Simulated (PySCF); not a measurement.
## Electronic structure of C4H8FOSi (doublet) in real space

```xyz
15

O    -2.6602   -0.2508   -0.5845
C    -1.7113    0.2928    0.0886
C    -0.6716   -0.6648    0.8515
C     0.4279    0.2878    0.3896
Si    1.9784   -0.5140   -0.3761
F     1.4779   -1.5413   -1.5026
C    -0.5126    1.0051   -0.5968
H    -2.0962    0.9381    0.9075
H    -0.6817   -1.6285    0.3496
H    -0.8014   -0.7986    1.9219
H     0.7062    0.9632    1.2011
H     2.7698    0.4809   -1.0816
H     2.6828   -1.3281    0.6015
H    -0.4921    2.0921   -0.5624
H    -0.4204    0.6742   -1.6293
```

Geometry: GFN2-xTB.

Computed with UKS B3LYP, pcH-1 on C F H O Si, non-relativistic, mean-field spin-orbit, GIAO in PySCF.

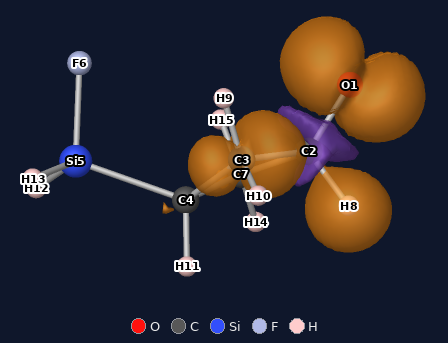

Figure 1. Isosurfaces of the spin density at +0.02 (orange) and −0.02 e/Å³ (purple), seen from one side.

> Which atoms carry the spin?

The unpaired spin (1 electron) lies mostly on O1 (about 0.7), C3 (about 0.1) and H8 (about 0.1), in electrons by Hirshfeld's partition.

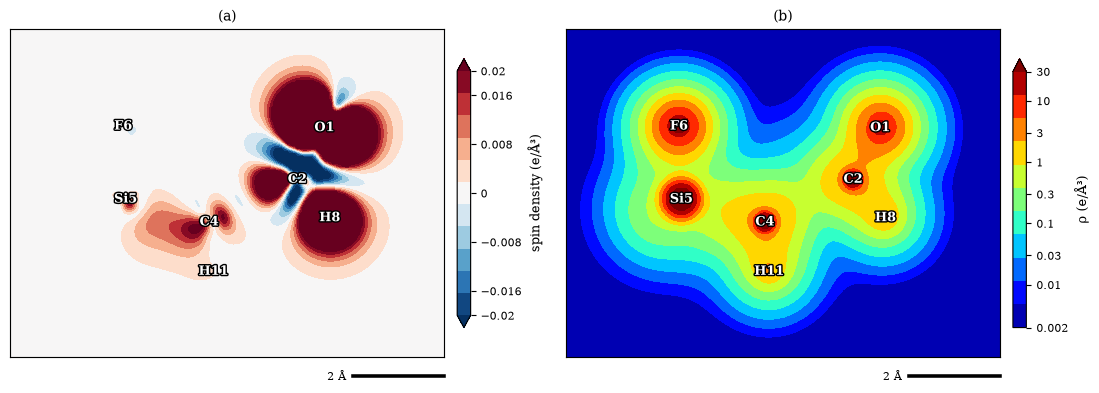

Figure 2. (a) spin density (α minus β); (b) total electron density on the plane of atoms C4, Si5 and F6.

> Read the bonding off the picture.

- The plane passes through O, C, Si, F and H nuclei.
- C–O (1.28 Å): ρ is about 2.8 e/Å³ halfway.
- Si–F (1.60 Å): ρ at the midpoint is about 1.1 e/Å³.
- C–Si (1.91 Å): ρ is about 0.94 e/Å³ halfway.
- C–H (1.11 Å): ρ is about 1.9 e/Å³ halfway.

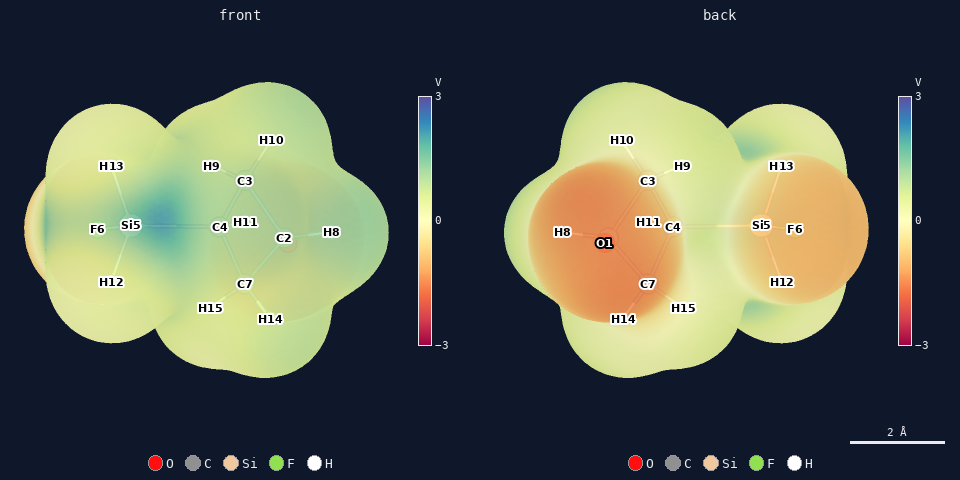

Figure 3. The molecular electrostatic potential painted on the density surface at 0.002 e/bohr³, seen from the front and from behind; red is negative and blue positive.

> Which sites attract a positive test charge, and which a negative one?

A positive charge is drawn to the negative regions and a negative charge to the positive ones. The most negative region (about −1.5 V) lies over O1, the most positive (about +2.0 V) over Si5. O1 is a likely acceptor of a hydrogen bond.

Run time: the PySCF run behind this (15 atoms in its input) took 77 s (wall time) on one thread of Arm Neoverse V1, with a peak memory of 0.98 GiB. The host was shared with other jobs.
